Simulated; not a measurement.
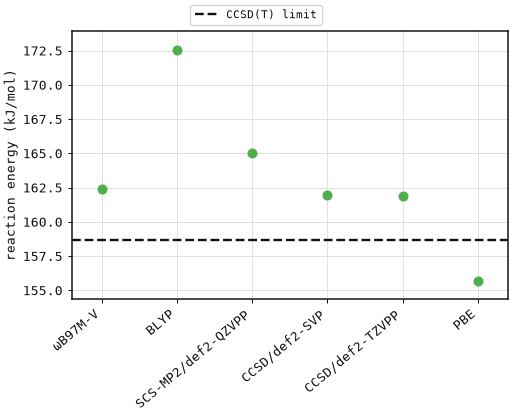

Electronic reaction energy of GeSiNH₆F (F[SiH2][NH][GeH3]) + CH₄ (C) → CH₉GeNSi (C[SiH2][NH][GeH3]) + HF (F) (SMILES in brackets) at several levels (functionals in def2-TZVPP unless a basis is named), isolated molecules at PBE0-D4 triple-zeta geometries, minima by their frequencies, no zero-point or thermal terms. The line is frozen-core CCSD(T) at the basis limit (MP2 extrapolated from triple and quadruple zeta, plus CCSD(T) less MP2 in a smaller set). No dispersion term is added to BLYP and PBE. The distance of SCS-MP2/def2-QZVPP, CCSD/def2-SVP and CCSD/def2-TZVPP to the limit includes basis error.

Q: What range do the values span, the line included?

A: From 155.7 kJ/mol (PBE) to 172.6 kJ/mol (BLYP).

Q: Which level comes closest to the line (CCSD(T) limit), and which misses most?

A: Closest PBE (155.7 kJ/mol), against 158.7 kJ/mol; farthest BLYP (172.6 kJ/mol).

Caveats: no scalar relativity up to krypton; outer-core shells are correlated without core-valence functions, which makes the correlated values less sure; one conformer of each flexible molecule.
